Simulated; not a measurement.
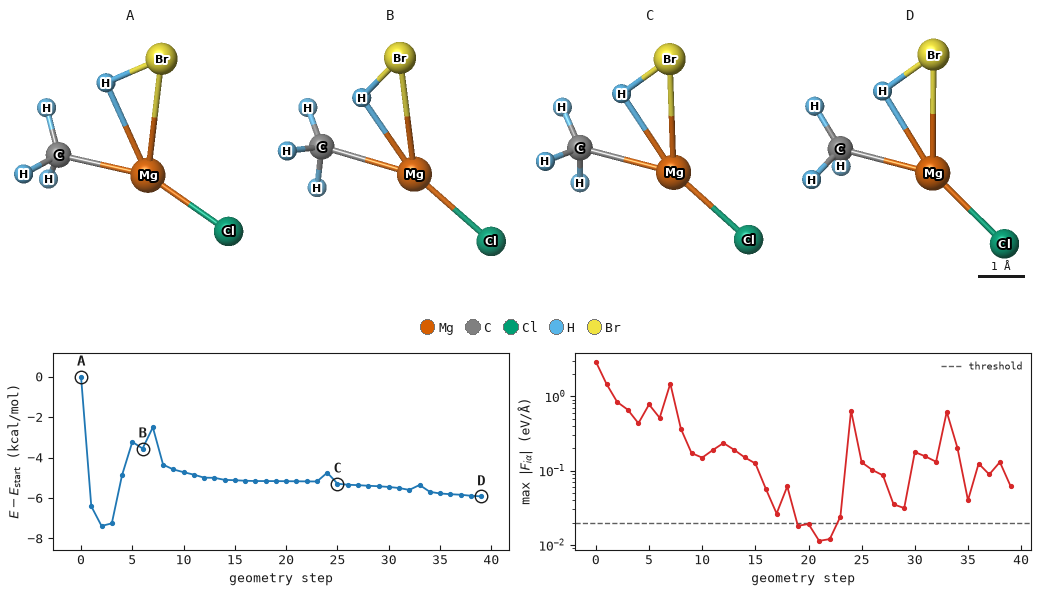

Frames of a saddle-point search of CH₄BrClMg, marked on the history of the run. A ball-and-stick model, seen at a tilt.

Level of theory: RHF/def2-SVP.

Input
```yaml
crystal:
  periodic: [false, false, false]
  atoms:
    - {symbol: Mg, position_ang: [-0.424528, -0.881817, -0.691015]}
    - {symbol: C, position_ang: [0.766771, -0.022368, 0.784765]}
    - {symbol: Cl, position_ang: [-1.088095, -2.408809, -2.090607]}
    - {symbol: H, position_ang: [-0.709656, 1.293401, -0.082419]}
    - {symbol: Br, position_ang: [-1.782897, 1.623383, -1.179222]}
    - {symbol: H, position_ang: [0.348225, 0.770497, 1.407408]}
    - {symbol: H, position_ang: [1.045007, -0.752005, 1.431526]}
    - {symbol: H, position_ang: [1.784473, 0.333935, 0.359687]}
basis:
  gaussian: {orbitals: def2-SVP}
hamiltonian: {xc: hf}
saddle:
  f_tol: 0.02
  max_steps: 40
  mode_guess:
    - [0.1817, -0.1774, 0.1414]
    - [0.1283, -0.1952, 0.0841]
    - [-0.0745, 0.1324, -0.1613]
    - [-0.3126, 0.6338, -0.0633]
    - [-0.2551, -0.1000, -0.1665]
    - [0.0241, -0.0455, -0.1286]
    - [0.1886, -0.0097, 0.2681]
    - [0.1194, -0.2384, 0.0262]
```

Run as
```bash
dft run in.yaml --threads 4 --pin off --events-out ev --progress --plain --max-ram 9574MiB
```

What happens along the run?

Answer. The relaxation stopped without meeting its thresholds, so the last structure isn't shown to be converged. It used up its limit of 40 steps. Over 39 geometry steps the energy falls by 5.92 kcal/mol. The largest force component goes from 2.9 to 0.062 eV/Å. The forces were under the threshold at step 19 (counted from 0), but the run went on from there. The atom that moves furthest after the best rigid fit is H7 (0.40 Å). By element the largest moves are H 0.40 Å, Br 0.34 Å, Cl 0.29 Å, Mg 0.22 Å, C 0.18 Å. Some distances before and after: Mg1–H4 2.277 → 2.111 Å, Mg1–Br5 2.891 → 2.738 Å, Mg1–C2 2.082 → 2.183 Å, C2–H7 1.014 → 1.098 Å. Bond angles that change, for instance: Cl3–Mg1–Br5 110.9° → 130.4°, Mg1–C2–H6 119.0° → 134.5°, C2–Mg1–Cl3 157.0° → 147.3°. The run took 74 s on 4 threads of Arm Neoverse V2, on a shared host. From step 0 to 6: H8 moves most (0.52 Å), energy −3.55 kcal/mol. From step 6 to 25: H8 moves most (0.24 Å), energy −1.74 kcal/mol. From step 25 to 39: H6 moves most (0.47 Å), energy −0.63 kcal/mol.

```tsv
step	E − E(0), kcal/mol	largest force component, eV/Å
0	0.00	2.9199
1	-6.41	1.4650
2	-7.38	0.8389
3	-7.25	0.6596
4	-4.87	0.4335
5	-3.22	0.7762
6	-3.55	0.5127
7	-2.51	1.4819
8	-4.35	0.3638
9	-4.59	0.1719
10	-4.72	0.1494
12	-4.99	0.2350
13	-5.00	0.1906
15	-5.12	0.1249
16	-5.15	0.0562
18	-5.16	0.0613
19	-5.16	0.0181
21	-5.17	0.0113
22	-5.18	0.0120
24	-4.75	0.6434
25	-5.29	0.1294
27	-5.36	0.0863
28	-5.39	0.0352
30	-5.45	0.1778
31	-5.51	0.1552
33	-5.36	0.6183
34	-5.69	0.2041
36	-5.81	0.1243
37	-5.84	0.0889
39	-5.92	0.0621
```

Limits of the set-up: Hartree-Fock leaves out electron correlation.
